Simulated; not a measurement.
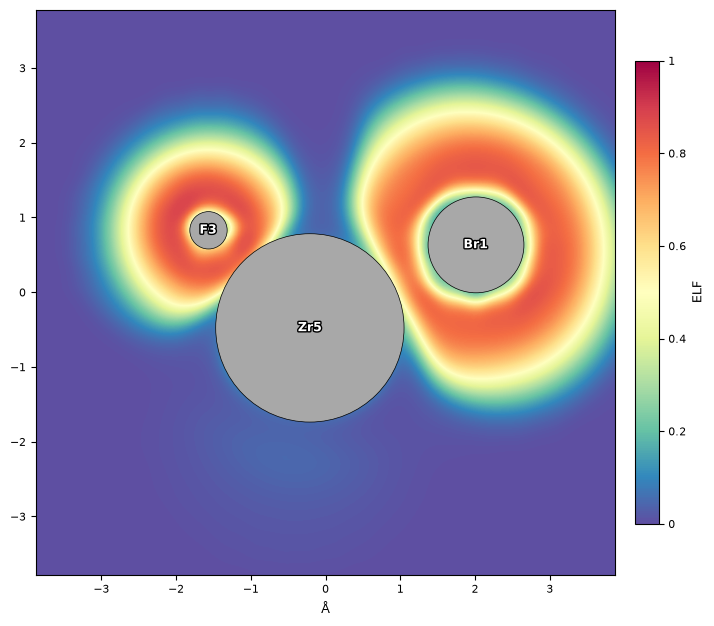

The picture shows: Br$_{2}$F$_{2}$Zr. ELF on the plane of atoms Br1, Zr5 and F3. Grey discs cover the atomic cores.

Geometry: PBE0-D4/def2-SVP; core potentials replace the inner electrons of Zr.

All numbers below come from isolated molecule in a Gaussian basis; Kohn-Sham density functional theory, functional PBE0.

```xyz
5

Br   -2.2060   -0.4958   -0.8284
Br    0.7009    2.2857   -0.2205
F     0.1557   -0.5765    1.8667
F     1.3117   -1.1794   -0.9036
Zr    0.0878   -0.1077    0.0444
```

> Interpret the plot.

- Atoms in the plane: Br, F and Zr.
- Zr–F (1.88 Å): the ELF peaks at about 0.85 in the valence shell of F, 0.5 Å from its nucleus, and drops to about 0.20 between the two atoms.
- Zr–Br (2.48 Å): the ELF peaks at about 0.75 in the valence shell of Br, 1.0 Å from its nucleus, and is about 0.45 at the midpoint.

Time and hardware: the run behind this (5 atoms in its input) needed 15 s of wall time on 2 threads of Intel Xeon Platinum 8259CL (Skylake/Cascade Lake). The host was shared with other jobs. The program was a development build.
